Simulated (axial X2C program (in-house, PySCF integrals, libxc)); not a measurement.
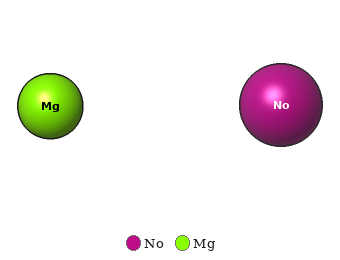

Fig. 1: The molecule at the reference distance of 4.067 Å.

**Relativistic diatomic calculation for NoMg**

NoMg. The reference is closed-shell NoMg; the roots are vertical excitation energies. The distance is the PBE0 minimum at charge 0. Computed at this level: EOM-EE-CCSD, two-component X2C with atomic mean-field Coulomb and Gaunt terms, No dyall-cv3z, Mg dyall-acv3z (cores contracted) (axial X2C program (in-house, PySCF integrals, libxc)).

Summary:

- outcome: converged
- HF energy of the reference NoMg: −36879.79597 hartree
- MP2 energy of the reference NoMg: −36880.53287 hartree
- CCSD energy of the reference NoMg (with the MP2 share of the virtual spinors left out of the coupled-cluster step): −36880.50551 hartree
- CCSD(T) energy of the reference NoMg: −36880.51588 hartree
- T1 diagnostic (spinor form; for a closed shell √2 times the usual value): 0.009
- hardware: 1 thread of Arm Neoverse V1, 24 GiB of memory available, shared host
- wall time: 2.3 min
- peak memory: 1.2 GiB

The input:
```
{"zs": [102, 12], "q": 0, "bas": ["dyall-cv3z", "dyall-acv3z"], "r0": 3.15, "eom": "ee", "thr": -1.0, "nmax": 88}
```

The line is the task of a batch: nuclear charges, charge, bases, a first guess of the distance and further settings. This report covers the levels named above. The log is that of the reference distance 4.067 Å.

The run was one of a batch that the task file lists, launched with:
```bash
python <driver script> task.json out
```

Log:
```
two-component X2C + atomic mean field  HF
basis functions 318  fitting functions 1319  grid points 5088
iter        total energy     max residual
   1     -36879.743678112     1.78e+00
   2     -36879.793357406     1.10e-02
   3     -36879.793129541     1.58e-02
   4     -36879.795920418     1.41e-03
   5     -36879.795960984     5.34e-04
   6     -36879.795969945     7.02e-05
   7     -36879.795971374     8.83e-05
   8     -36879.795971603     2.00e-05
   9     -36879.795971739     5.93e-06
  10     -36879.795971747     1.78e-06
  11     -36879.795971748     7.97e-07
converged
one-electron -50186.00781712  Coulomb 13791.38905880  exact exchange -600.11073988  xc functional 0.00000000  nuclear repulsion 159.26061130  atomic mean-field constant -44.32708486
correlated 18  virtual 426  natural virtual 84  E(MP2) -0.736895085  MP2 remainder -0.244690532
iter   CCSD correlation   residual
   1     -0.445554198   1.88e-01
   2     -0.466729353   7.43e-02
   3     -0.464877363   2.92e-02
   4     -0.464692117   7.83e-03
   5     -0.464826532   3.56e-03
   6     -0.464860821   1.40e-03
   7     -0.464856285   7.40e-04
   8     -0.464848368   3.35e-04
   9     -0.464853707   1.53e-04
  10     -0.464849958   8.81e-05
  11     -0.464851536   4.42e-05
  12     -0.464851320   2.19e-05
  13     -0.464851194   1.15e-05
  14     -0.464851366   5.66e-06
  15     -0.464851374   3.16e-06
(T) -0.01036177688484971  T1 0.0092  D1 0.0162  max T2 0.052
EOM-EE-CCSD roots
2*Omega      energy/Eh   energy/eV  one-particle weight
    0       0.06587358      1.7925      0.962
    0       0.07081933      1.9271      0.958
    0       0.08160491      2.2206      0.955
    0       0.09174616      2.4965      0.970
    0       0.09356739      2.5461      0.970
    2       0.07099288      1.9318      0.954
    2       0.08139902      2.2150      0.956
    2       0.09505767      2.5867      0.947
    2       0.10054261      2.7359      0.925
    4       0.08075886      2.1976      0.959
    4       0.10323588      2.8092      0.968
    4       0.13026552      3.5447      0.893
    6       0.14469655      3.9374      0.968
```

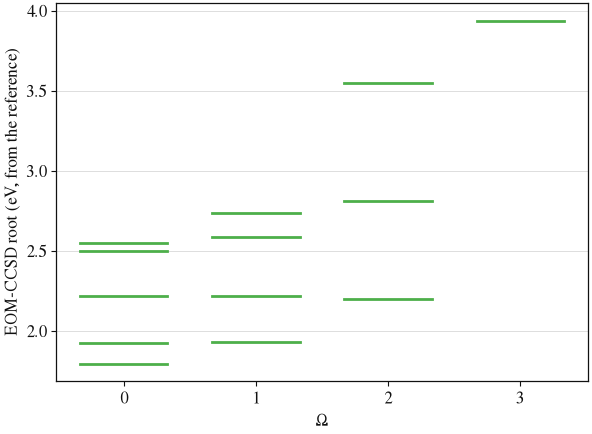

Fig. 2: EOM-CCSD roots by Ω at 4.07 Å. The lowest has Ω = 0 and lies at 1.793 eV, with one-particle weight 0.96.
